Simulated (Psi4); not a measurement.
CH$_{4}$OSi: excited-state calculation

CH$_{4}$OSi, SMILES CO[SiH], computed with TDDFT (RPBE)/6-31G*, RKS (Psi4 1.11).

The geometry comes from this level: PBE0-D4/def2-TZVP.

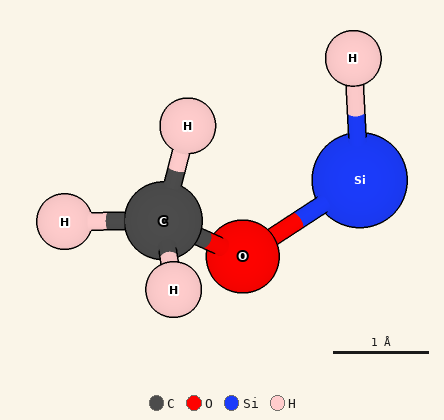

The structure as given in the input (ball-and-stick view, seen at a tilt). Bond lengths as drawn: C–H 1.09 to 1.10 Å, C–O 1.41 Å, H–Si 1.55 Å and O–Si 1.64 Å.

Key numbers

| quantity | value |
| --- | --- |
| outcome | converged |
| total energy | −405.147503 hartree |
| basis functions | 57 |
| HOMO | −5.29 eV |
| LUMO | −2.59 eV |
| dipole moment | 2.03 D |
| lowest excitation | 3.27 eV |
| hardware | 1 thread of Intel Xeon (Granite Rapids), 64 GiB of memory available, shared host |
| wall time | 14 s |
| peak memory | 0.46 GiB |

The input (ch4osi.inp)
```
memory 1600 MB

molecule geom {
  0 1
  C     -0.512400     0.485500    -0.338500
  O     -0.443200    -0.446500     0.717600
  Si     0.796900    -1.387300     1.229900
  H     -1.296400     0.180800    -1.035500
  H      0.443800     0.547500    -0.868700
  H     -0.769300     1.467500     0.065400
  H      1.841700    -0.915600     0.184100
  symmetry c1
}

set {
  basis 6-31G*
  reference rks
  scf_type cd
  tdscf_states 8
  tdscf_tda false
}

energy("td-rpbe")
```

Command:
```bash
psi4 -n 1 ch4osi.inp ch4osi.out
```

Output
```
Psi4 1.11 release

   => Loading Basis Set <=

    Name: 6-31G*
    Role: ORBITAL
    Keyword: BASIS

         ---------------------------------------------------------
                                   SCF
                              RKS Reference
                        1 Threads,   1525 MiB Core
         ---------------------------------------------------------

  ==> Geometry <==

    Molecular point group: c1
    Full point group: C1

    Geometry (in Angstrom), charge = 0, multiplicity = 1:

       Center              X                  Y                   Z               Mass
    ------------   -----------------  -----------------  -----------------  -----------------
         C           -0.667035013097     1.132764478532    -1.007750371504    12.000000000000
         O           -0.597835013097     0.200764478532     0.048349628496    15.994914619570
         SI           0.642264986903    -0.740035521468     0.560649628496    27.976926534650
         H           -1.451035013097     0.828064478532    -1.704750371504     1.007825032230
         H            0.289164986903     1.194764478532    -1.537950371504     1.007825032230
         H           -0.923935013097     2.114764478532    -0.603850371504     1.007825032230
         H            1.687064986903    -0.268335521468    -0.485150371504     1.007825032230

  Running in c1 symmetry.

  Rotational constants: A =      1.64706  B =      0.19858  C =      0.18332 [cm^-1]
  Rotational constants: A =  49377.58223  B =   5953.28819  C =   5495.89661 [MHz]
  Nuclear repulsion =  101.069904478392957

  Charge       = 0
  Multiplicity = 1
  Electrons    = 32
  Nalpha       = 16
  Nbeta        = 16

  ==> Algorithm <==

  SCF Algorithm Type is CD.
  DIIS enabled.
  MOM disabled.
  Fractional occupation disabled.
  Guess Type is SAD.
  Energy threshold   = 1.00e-06
  Density threshold  = 1.00e-06
  Integral threshold = 1.00e-12

  ==> Primary Basis <==

  Basis Set: 6-31G*
    Blend: 6-31G*
    Number of shells: 28
    Number of basis functions: 57
    Number of Cartesian functions: 57
    Spherical Harmonics?: false
    Max angular momentum: 2

  ==> DFT Potential <==

   => LibXC <=

    Version 7.1.2

   => Composite Functional: RPBE <=

    RPBE GGA Exchange-Correlation Functional

    Deriv               =              1
    GGA                 =           TRUE
    Meta                =          FALSE

    Exchange Hybrid     =          FALSE
    MP2 Hybrid          =          FALSE

   => Exchange Functionals <=

    1.0000    XC_GGA_X_RPBE

   => Correlation Functionals <=

    1.0000     XC_GGA_C_PBE

   => LibXC Density Thresholds  <==

    XC_GGA_C_PBE:  1.00E-12
    XC_GGA_X_RPBE:  1.00E-15

   => Molecular Quadrature <=

    Radial Scheme          =       TREUTLER
    Pruning Scheme         =           NONE
    Nuclear Scheme         =       TREUTLER

    Blocking Scheme        =         OCTREE
    BS radius alpha        =              1
    Pruning alpha          =              1
    Radial Points          =             75
    Spherical Points       =            302
    Total Points           =         151562
    Total Blocks           =           1173
    Max Points             =            256
    Max Functions          =             57
    Weights Tolerance      =       1.00E-15

  ==> Integral Setup <==

  ==> CDJK: Cholesky-decomposed J/K Matrices <==

    J tasked:                     Yes
    K tasked:                      No
    wK tasked:                     No
    Integrals threads:              1
    Memory [MiB]:                 915
    Algorithm:                   Core
    Integral Cache:              NONE
    Schwarz Cutoff:             1E-12
    Cholesky tolerance:      1.00E-04
    No. Cholesky vectors:         235

  Cached 100.0% of DFT collocation blocks in 0.223 [GiB].

  Minimum eigenvalue in the overlap matrix is 9.0371437925E-03.
  Reciprocal condition number of the overlap matrix is 1.4325382379E-03.
    Using symmetric orthogonalization.

  ==> Pre-Iterations <==

  SCF Guess: Superposition of Atomic Densities via on-the-fly atomic UHF (no occupation information).

   -------------------------
    Irrep   Nso     Nmo
   -------------------------
     A         57      57
   -------------------------
    Total      57      57
   -------------------------

  ==> Iterations <==

                        Total Energy        Delta E     RMS |[F,P]|

   @RKS iter SAD:  -404.65432932950171   -4.04654e+02   0.00000e+00
   @RKS iter   1:  -404.92201073642559   -2.67681e-01   1.21654e-02 DIIS/ADIIS
   @RKS iter   2:  -403.36710066982624    1.55491e+00   3.18503e-02 DIIS/ADIIS
   @RKS iter   3:  -405.11408697748982   -1.74699e+00   4.24482e-03 DIIS/ADIIS
   @RKS iter   4:  -405.14044684627947   -2.63599e-02   2.26618e-03 DIIS/ADIIS
   @RKS iter   5:  -405.14688141188736   -6.43457e-03   5.36546e-04 DIIS/ADIIS
   @RKS iter   6:  -405.14748518035390   -6.03768e-04   1.02381e-04 DIIS/ADIIS
   @RKS iter   7:  -405.14750186647467   -1.66861e-05   2.31824e-05 DIIS
   @RKS iter   8:  -405.14750272352956   -8.57055e-07   5.57317e-06 DIIS
   @RKS iter   9:  -405.14750281796387   -9.44343e-08   7.05289e-07 DIIS
  Energy and wave function converged.

  ==> Post-Iterations <==

   Electrons on quadrature grid:
      Ntotal   =   31.9999804589 ; deviation = -1.954e-05

    Orbital Energies [Eh]
    ---------------------

    Doubly Occupied:

       1A    -65.456813     2A    -18.816521     3A     -9.966072
       4A     -5.073125     5A     -3.481362     6A     -3.477173
       7A     -3.471144     8A     -0.943311     9A     -0.635614
      10A     -0.479541    11A     -0.412182    12A     -0.411523
      13A     -0.358761    14A     -0.275692    15A     -0.268109
      16A     -0.194585

    Virtual:

      17A     -0.095006    18A     -0.000370    19A      0.077147
      20A      0.095280    21A      0.134214    22A      0.135218
      23A      0.139715    24A      0.190644    25A      0.229720
      26A      0.237881    27A      0.336908    28A      0.453126
      29A      0.510860    30A      0.525477    31A      0.556840
      32A      0.585610    33A      0.634458    34A      0.659773
      35A      0.788551    36A      0.789628    37A      0.813144
      38A      0.877044    39A      0.952864    40A      0.990275
      41A      1.023047    42A      1.063916    43A      1.166790
      44A      1.444201    45A      1.468513    46A      1.569674
      47A      1.764034    48A      1.974112    49A      2.083248
      50A      2.096590    51A      2.113459    52A      2.269721
      53A      2.558351    54A      2.677402    55A      2.883557
      56A      3.652676    57A      4.136630

    Final Occupation by Irrep:
              A
    DOCC [    16 ]
    NA   [    16 ]
    NB   [    16 ]

  @RKS Final Energy:  -405.14750281796387

   => Energetics <=

    Nuclear Repulsion Energy =            101.0699044783929565
    One-Electron Energy =                -758.8883121028121650
    Two-Electron Energy =                 289.0155730605227404
    DFT Exchange-Correlation Energy =     -36.3446682540673578
    Empirical Dispersion Energy =           0.0000000000000000
    VV10 Nonlocal Energy =                  0.0000000000000000
    Total Energy =                       -405.1475028179638684

Computation Completed

Properties will be evaluated at   0.000000,   0.000000,   0.000000 [a0]

Properties computed using the SCF density matrix

 Multipole Moments:

 ------------------------------------------------------------------------------------
     Multipole            Electronic (a.u.)      Nuclear  (a.u.)        Total (a.u.)
 ------------------------------------------------------------------------------------

 L = 1.  Multiply by 2.5417464519 to convert [e a0] to [Debye]
 Dipole X            :          0.2889222           -0.3626770           -0.0737549
 Dipole Y            :         -3.0779421            3.6121422            0.5342001
 Dipole Z            :          3.4592871           -4.0483827           -0.5890957
 Magnitude           :                                                    0.7986509

 ------------------------------------------------------------------------------------

	total time  =          3 seconds =       0.05 minutes

******************************************************************************************
**********                               WARNING                                **********
**********       The names of excited state variables changed between 1.5       **********
**********     and 1.6. For a quick solution, remove the symmetry specifier     **********
**********   from the variable name. For full details, see 'Notes on Psivars'   **********
**********                        in the documentation.                         **********
******************************************************************************************

         ---------------------------------------------------------
                         TDSCF excitation energies
         ---------------------------------------------------------

  ==> Options <==

     Residual threshold  : 1.0000e-04
     Initial guess       : denominators
     Reference           : RHF
     Solver type         : RPA (Hamiltonian)

  ==> Requested Excitations <==

      8 singlet states with A symmetry

  ==> Seeking the lowest 8 singlet states with A symmetry

                        Generalized Hamiltonian Solver

  ==> Options <==

    Max number of iterations        = 60
    Eigenvector tolerance           = 1.0000e-04
    Max number of expansion vectors = 1600

  => Iterations <=
                              Max[D[value]]     Max[|R|]   # vectors
  HamiltonianSolver iter   1:   2.91452e-01  2.00491e-01     32
  HamiltonianSolver iter   2:   1.08312e-02  3.61171e-02     40
  HamiltonianSolver iter   3:   1.92680e-04  9.77463e-03     56
  HamiltonianSolver iter   4:   1.07923e-05  3.23086e-03     72
  HamiltonianSolver iter   5:   6.59003e-07  1.11511e-03     88
  HamiltonianSolver iter   6:   5.49653e-08  3.80621e-04    100
  HamiltonianSolver iter   7:   4.80215e-09  1.08886e-04    108
  HamiltonianSolver iter   8:   3.89755e-10  7.94324e-05    110      Converged

******************************************************************************************
**********                               WARNING                                **********
**********  Length-gauge rotatory strengths are **NOT** gauge-origin invariant  **********
******************************************************************************************

                                    Excitation Energy         Total Energy        Oscillator Strength             Rotatory Strength
     #   Sym: GS->ES (Trans)        au              eV              au          au (length)    au (velocity)    au (length)    au (velocity)
    ---- -------------------- --------------- --------------- --------------- --------------- --------------- --------------- ---------------
     1        A->A (1 A)       0.12029         3.27331        -405.02721       0.0274          0.0618          0.0000         -0.0002
     2        A->A (1 A)       0.17898         4.87036        -404.96852       0.0091          0.0069          0.0002          0.0002
     3        A->A (1 A)       0.20850         5.67361        -404.93900       0.0278          0.0165          0.0004          0.0004
     4        A->A (1 A)       0.21864         5.94957        -404.92886       0.1717          0.1413         -0.0005         -0.0006
     5        A->A (1 A)       0.27609         7.51292        -404.87141       0.0163          0.0412          0.0000          0.0001
     6        A->A (1 A)       0.27890         7.58931        -404.86860       0.0035          0.0000         -0.0001         -0.0001
     7        A->A (1 A)       0.28684         7.80535        -404.86066       0.0967          0.1042         -0.0020         -0.0020
     8        A->A (1 A)       0.28705         7.81112        -404.86045       0.1107          0.1435          0.0018          0.0018

Contributing excitations and de-excitations
Only contributions with abs(coeff) > 1.00e-01 will be printed:

Excited State    1 (1 A):   0.12029 au   378.77 nm f = 0.0274
  Sums of squares: Xssq =  1.012348e+00; Yssq =  1.234770e-02; Xssq - Yssq =  1.000000e+00
     16a  ->  17a     0.994649 (98.933%)

Excited State    2 (1 A):   0.17898 au   254.57 nm f = 0.0091
  Sums of squares: Xssq =  1.001462e+00; Yssq =  1.462189e-03; Xssq - Yssq =  1.000000e+00
     15a  ->  17a    -0.992962 (98.597%)

Excited State    3 (1 A):   0.20850 au   218.53 nm f = 0.0278
  Sums of squares: Xssq =  1.006066e+00; Yssq =  6.066017e-03; Xssq - Yssq =  1.000000e+00
     14a  ->  17a    -0.721136 (52.004%)
     16a  ->  18a     0.673983 (45.425%)
     16a  ->  19a    -0.102934 ( 1.060%)

Excited State    4 (1 A):   0.21864 au   208.39 nm f = 0.1717
  Sums of squares: Xssq =  1.009734e+00; Yssq =  9.733909e-03; Xssq - Yssq =  1.000000e+00
     12a  ->  17a     0.117381 ( 1.378%)
     14a  ->  17a     0.660946 (43.685%)
     15a  ->  18a     0.130113 ( 1.693%)
     16a  ->  18a     0.698843 (48.838%)
     16a  ->  19a    -0.164478 ( 2.705%)

Excited State    5 (1 A):   0.27609 au   165.03 nm f = 0.0163
  Sums of squares: Xssq =  1.000999e+00; Yssq =  9.989503e-04; Xssq - Yssq =  1.000000e+00
     15a  ->  18a     0.940229 (88.403%)
     16a  ->  19a     0.257145 ( 6.612%)
     16a  ->  20a     0.180448 ( 3.256%)

Excited State    6 (1 A):   0.27890 au   163.37 nm f = 0.0035
  Sums of squares: Xssq =  1.000535e+00; Yssq =  5.348329e-04; Xssq - Yssq =  1.000000e+00
     13a  ->  17a    -0.376387 (14.167%)
     14a  ->  18a     0.923781 (85.337%)

Excited State    7 (1 A):   0.28684 au   158.85 nm f = 0.0967
  Sums of squares: Xssq =  1.001878e+00; Yssq =  1.877593e-03; Xssq - Yssq =  1.000000e+00
     15a  ->  18a    -0.284428 ( 8.090%)
     16a  ->  18a     0.134264 ( 1.803%)
     16a  ->  19a     0.660690 (43.651%)
     16a  ->  20a     0.661639 (43.777%)

Excited State    8 (1 A):   0.28705 au   158.73 nm f = 0.1107
  Sums of squares: Xssq =  1.005675e+00; Yssq =  5.675338e-03; Xssq - Yssq =  1.000000e+00
     10a  ->  17a     0.139694 ( 1.951%)
     13a  ->  17a     0.895397 (80.174%)
     14a  ->  18a     0.377763 (14.270%)

******************************************************************************************
**********                               WARNING                                **********
**********       The names of excited state variables changed between 1.5       **********
**********     and 1.6. For a quick solution, remove the symmetry specifier     **********
**********   from the variable name. For full details, see 'Notes on Psivars'   **********
**********                        in the documentation.                         **********
******************************************************************************************

    Psi4 run time: 0:00:13.11
```

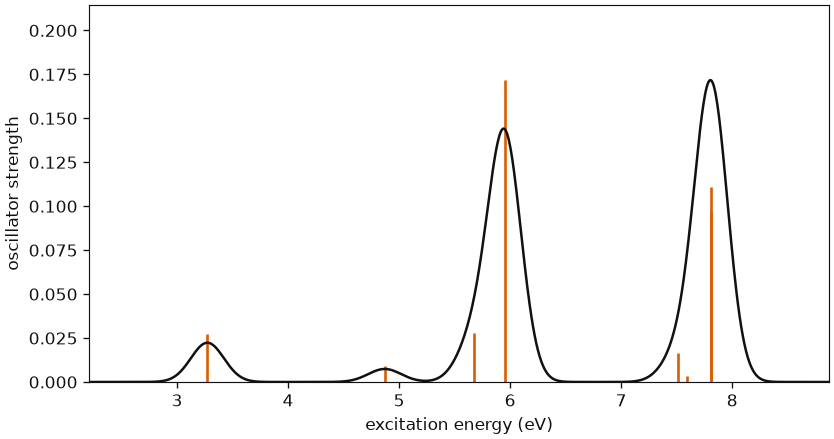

Computed excitations as sticks (degenerate states added up, dark ones marked on the axis), with a Gaussian envelope of 0.35 eV full width at half maximum, scaled to the tallest. Of the 8 states the lowest lies at 3.27 eV (f = 0.027); the strongest line is at 5.95 eV, or 208 nm (f = 0.172).

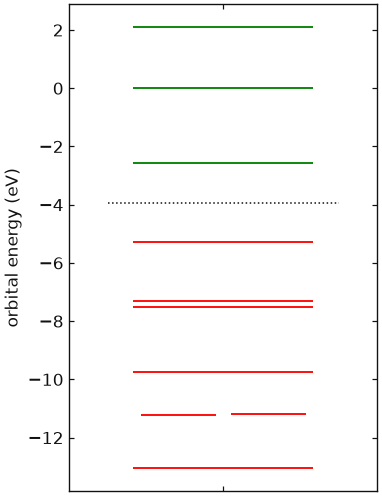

Orbital energies near the frontier; the dotted line parts filled from empty levels, and levels within 0.02 eV of each other stand side by side. Highest filled −5.29 eV, lowest empty −2.59 eV, 2.70 eV apart.
